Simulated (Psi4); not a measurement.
# C2H4Cl2 (1,1-dichloroethane) at CCSD(T)/cc-pVDZ

What is the vertical ionisation energy of C2H4Cl2 (1,1-dichloroethane) at CCSD(T)/cc-pVDZ? 

The calculation is run with Psi4 1.11.

### 1 The structure to begin with

C2H4Cl2: 8 atoms, total charge 0, spin state singlet. SMILES: `CC(Cl)Cl`. Geometry: relaxed at PBE0-D4/def2-TZVP.

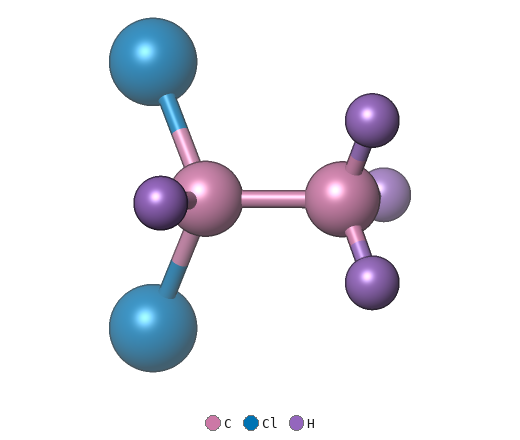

Viewed from a chosen angle; carbon pink, chlorine blue, hydrogen purple.

### 2 The energy at CCSD(T)/cc-pVDZ

The input, c2h4cl2.py:

```python
import psi4

psi4.set_memory('2200 MB')
psi4.set_num_threads(1)
psi4.set_output_file('psi4.out', False)

molecule = psi4.geometry("""
0 1
C      0.213020     0.798120    -0.002120
C     -0.185930    -0.645420     0.131760
Cl     1.107800    -1.715690    -0.450970
Cl    -1.697540    -0.967710    -0.745710
H      0.389570     1.047800    -1.048450
H     -0.583060     1.435840     0.385990
H      1.127130     0.979860     0.565730
H     -0.370980    -0.932790     1.163760
symmetry c1
no_reorient
no_com
""")

psi4.set_options({
    'basis': 'cc-pVDZ',
    'reference': 'rhf',
    'puream': True,
    'e_convergence': 1e-09,
    'd_convergence': 1e-08,
    'scf_type': 'pk',
    'num_frozen_docc': 12,
})

energy_value = psi4.energy('ccsd(t)', molecule=molecule)
print('E =', round(energy_value, 9))
```

Command:

```console
$ python c2h4cl2.py
```

psi4.out, cut to the lines that bear on the results:

```text
[...]
  Running in c1 symmetry.
[...]
  Nuclear repulsion =  209.822857765772625
[...]
  Multiplicity = 1
[...]
  Nalpha       = 25
  Nbeta        = 25
[...]
    Number of basis functions: 84
[...]
   @RHF iter   1:  -997.00525329709740   -1.97816e-01   3.86493e-03 ADIIS/DIIS
[...]
   @RHF iter  11:  -997.07481589555641   -4.66116e-12   5.98098e-09 DIIS
[...]
    Orbital Energies [Eh]
    ---------------------
    Doubly Occupied:
       1A   -104.834001     2A   -104.834001     3A    -11.367687
       4A    -11.256599     5A    -10.561765     6A    -10.561742
       7A     -8.029246     8A     -8.029244     9A     -8.025758
      10A     -8.025756    11A     -8.025672    12A     -8.025670
      13A     -1.201447    14A     -1.090589    15A     -1.009991
      16A     -0.833818    17A     -0.666837    18A     -0.629316
      19A     -0.599663    20A     -0.549352    21A     -0.534614
      22A     -0.464502    23A     -0.462537    24A     -0.440400
      25A     -0.436676
[...]
  @RHF Final Energy:  -997.07481589555641
   => Energetics <=
    Nuclear Repulsion Energy =            209.8228577657726248
    One-Electron Energy =               -1792.8015835580008570
    Two-Electron Energy =                 585.9039098966718484
    Total Energy =                       -997.0748158955564122
[...]
 Multipole Moments:
 ------------------------------------------------------------------------------------
     Multipole            Electronic (a.u.)      Nuclear  (a.u.)        Total (a.u.)
 ------------------------------------------------------------------------------------
 L = 1.  Multiply by 2.5417464519 to convert [e a0] to [Debye]
 Dipole X            :         17.7007785          -17.5751711            0.1256074
 Dipole Y            :         80.3889797          -79.6914326            0.6975472
 Dipole Z            :         35.5321464          -34.9574578            0.5746886
 Magnitude           :                                                    0.9124781
[...]
      * MP2 total energy                      = -997.634980872556525
[...]
      * CCSD total energy                     = -997.680925184589569
[...]
      * CCSD(T) total energy                  = -997.697359791746862
```

On the terminal:

```text
E = -997.697359792
```

Wall time 27 s (1 thread of Intel Xeon 6975P-C (Granite Rapids), shared host); peak memory 0.46 GiB.

### 3 The doublet cation, same level

The input, input.dat:

```
memory 2.2 GB

molecule {
  1 2
  C      0.213020     0.798120    -0.002120
  C     -0.185930    -0.645420     0.131760
  Cl     1.107800    -1.715690    -0.450970
  Cl    -1.697540    -0.967710    -0.745710
  H      0.389570     1.047800    -1.048450
  H     -0.583060     1.435840     0.385990
  H      1.127130     0.979860     0.565730
  H     -0.370980    -0.932790     1.163760
  units angstrom
  symmetry c1
}

set {
  basis cc-pVDZ
  reference uhf
  puream true
  e_convergence 1e-09
  d_convergence 1e-08
  scf_type pk
  num_frozen_docc 12
  maxiter 100
}

energy("ccsd(t)")
```

Command:

```console
$ psi4 -n 1 input.dat output.dat
```

output.dat, cut to the lines that bear on the results:

```text
[...]
  Running in c1 symmetry.
[...]
  Nuclear repulsion =  209.822857765772625
[...]
  Multiplicity = 2
[...]
  Nalpha       = 25
  Nbeta        = 24
[...]
    Number of basis functions: 84
[...]
   @UHF iter   1:  -996.56097856664235    2.46459e-01   4.58207e-03 ADIIS/DIIS
[...]
   @UHF iter  30:  -996.66206450266588    2.31921e-11   7.35547e-09 DIIS
[...]
   @S^2 Observed:                7.629077512E-01
[...]
    Orbital Energies [Eh]
    ---------------------
    Alpha Occupied:
       1A   -105.127855     2A   -105.127853     3A    -11.619398
       4A    -11.464412     5A    -10.852807     6A    -10.852782
       7A     -8.326563     8A     -8.326560     9A     -8.317525
      10A     -8.317522    11A     -8.313933    12A     -8.313931
      13A     -1.472889    14A     -1.376995    15A     -1.245975
      16A     -1.080488    17A     -0.915218    18A     -0.866667
      19A     -0.841281    20A     -0.776271    21A     -0.766081
      22A     -0.741941    23A     -0.730414    24A     -0.718834
      25A     -0.702101
    Alpha Virtual:
[...]
  @UHF Final Energy:  -996.66206450266588
   => Energetics <=
    Nuclear Repulsion Energy =            209.8228577657726248
    One-Electron Energy =               -1779.8065667959758684
    Two-Electron Energy =                 573.3216445275373871
    Total Energy =                       -996.6620645026658849
  UHF NO Occupations:
  HONO-2 :   23  A 1.9988517
  HONO-1 :   24  A 1.9967526
[...]
 Multipole Moments:
 ------------------------------------------------------------------------------------
     Multipole            Electronic (a.u.)      Nuclear  (a.u.)        Total (a.u.)
 ------------------------------------------------------------------------------------
 L = 1.  Multiply by 2.5417464519 to convert [e a0] to [Debye]
 Dipole X            :         -1.3578160            1.4538219            0.0960059
 Dipole Y            :         -5.9811024            6.5811276            0.6000252
 Dipole Z            :         -2.2548819            2.8639390            0.6090571
 Magnitude           :                                                    0.8603475
[...]
      * MP2 total energy                      = -997.230928242294794
[...]
      * CCSD total energy                     = -997.272459437734483
[...]
      * CCSD(T) total energy                     = -997.294356939826116
[...]
```

It took 85 s on 1 thread of Intel Xeon 6975P-C (Granite Rapids), shared host; peak memory 0.49 GiB.

### 4 Results

At CCSD(T)/cc-pVDZ, 12 core orbitals frozen:

| quantity | value |
| --- | --- |
| singlet C2H4Cl2: total energy | -997.69736 Eh |
| singlet C2H4Cl2: HOMO energy (Hartree–Fock orbitals) | -11.88 eV |
| singlet C2H4Cl2: LUMO energy (Hartree–Fock orbitals) | 4.33 eV |
| singlet C2H4Cl2: HOMO–LUMO gap (Hartree–Fock orbitals) | 16.21 eV |
| singlet C2H4Cl2: correlation energy (12 core orbitals frozen) | -622.5 mEh |
| singlet C2H4Cl2: (T) correction | -16.43 mEh |
| singlet C2H4Cl2: T1 diagnostic | 0.008 |
| doublet cation: total energy | -997.29436 Eh |
| doublet cation: HOMO energy (Hartree–Fock orbitals) (highest over α and β) | -16.15 eV |
| doublet cation: LUMO energy (Hartree–Fock orbitals) (lowest over α and β) | -10.50 eV |
| doublet cation: correlation energy (12 core orbitals frozen) | -632.3 mEh |
| doublet cation: (T) correction | -21.90 mEh |
| doublet cation: ⟨S²⟩ of the reference determinant | 0.763 |
| doublet cation: T1 diagnostic | 0.022 |
| vertical ionisation energy (to the doublet cation) | 10.966 eV |

In words: Removing an electron at fixed nuclei costs 10.97 eV (1058 kJ/mol). The triples (singlet C2H4Cl2) make up 2.6 % of the correlation energy. The triples (doublet cation) make up 3.5 % of the correlation energy.
